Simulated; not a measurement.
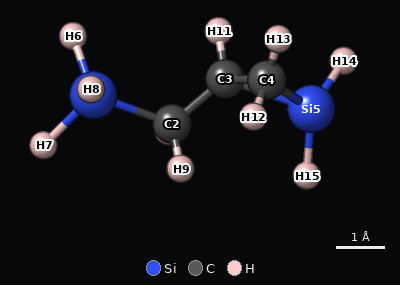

Starting structure of C3H10Si2 (coarse preliminary run). The picture is a ball-and-stick view, seen from a free direction.

The start comes from a force field.

The calculation used an electronic-structure code, RKS PBE-D4/def2-SVP.

Input file:
```yaml
crystal:
  periodic: [false, false, false]
  atoms:
    - {symbol: Si, position_ang: [-1.670300, 0.878200, 1.276200]}
    - {symbol: C, position_ang: [-0.448600, 0.802700, -0.116300]}
    - {symbol: C, position_ang: [0.629400, -0.191000, 0.091900]}
    - {symbol: C, position_ang: [0.621000, -1.586800, -0.388100]}
    - {symbol: Si, position_ang: [1.750100, -0.653300, -1.406200]}
    - {symbol: H, position_ang: [-1.058100, 1.293500, 2.546800]}
    - {symbol: H, position_ang: [-2.683400, 1.984100, 0.944200]}
    - {symbol: H, position_ang: [-2.405300, -0.347300, 1.419300]}
    - {symbol: H, position_ang: [-0.985000, 0.607800, -1.001600]}
    - {symbol: H, position_ang: [0.003200, 1.802100, -0.211100]}
    - {symbol: H, position_ang: [1.250300, 0.012600, 1.006600]}
    - {symbol: H, position_ang: [-0.336600, -1.894200, -0.884200]}
    - {symbol: H, position_ang: [0.917400, -2.359300, 0.214200]}
    - {symbol: H, position_ang: [3.130100, -0.531000, -0.922600]}
    - {symbol: H, position_ang: [1.263900, 0.131100, -2.539800]}
basis:
  gaussian: {orbitals: def2-SVP}
hamiltonian: {xc: pbe, dispersion: d4}
relax: {f_tol: 0.03, max_steps: 200}
```

### Where does the relaxation end?

The largest moves after the best rigid fit, 0.45 Å, are those of H14 and H15. Largest moves by element: H 0.45 Å, C 0.23 Å, Si 0.09 Å. Among the contacts that change: C4–Si5 1.784 → 1.879 Å, C4–H13 1.023 → 1.103 Å, Si1–H8 1.436 → 1.507 Å, C3–C4 1.476 → 1.546 Å. Among the angles between lasting bonds that change: C3–Si5–H14 105.7° → 120.1°, C3–Si5–H15 106.3° → 118.3°, C2–C3–C4 125.8° → 118.9°. The energy falls by 17.5 kcal/mol in 6 accepted moves (7 points after the start). Largest force component: 3.6 eV/Å at the start, 0.025 eV/Å at the end. The line search rejected the trial step at point 3 of the run, counted from 0. The run took roughly 50 core-seconds on a shared host.

History of the run:

```
step  E − E(0), kcal/mol  largest force component, eV/Å      note
   0                0.00                         3.5580          
   1              -13.28                         1.4130          
   2              -16.54                         0.3967          
   3              -15.02                         0.5173  rejected
   4              -17.39                         0.1491          
   5              -17.49                         0.0862          
   6              -17.52                         0.0326          
   7              -17.53                         0.0248
```

Final geometry:

```xyz
15

Si   -1.7358    0.8143    1.2598
C    -0.4205    0.9848   -0.1082
C     0.7358    0.0077    0.0653
C     0.5201   -1.4784   -0.3015
Si    1.7998   -0.6107   -1.3697
H    -1.1019    1.0573    2.6063
H    -2.8517    1.8101    1.0685
H    -2.3283   -0.5711    1.2628
H    -0.9226    0.8362   -1.0894
H    -0.0529    2.0335   -0.1113
H     1.2949    0.1492    1.0100
H    -0.4481   -1.7205   -0.7757
H     0.8325   -2.2401    0.4331
H     3.2536   -0.8919   -1.1598
H     1.4032   -0.2312   -2.7609
```

The end point in the same view:

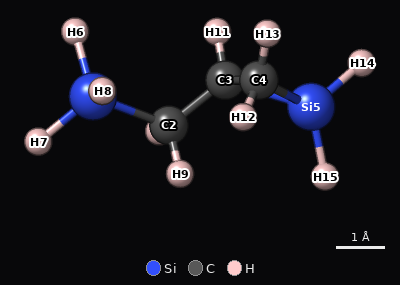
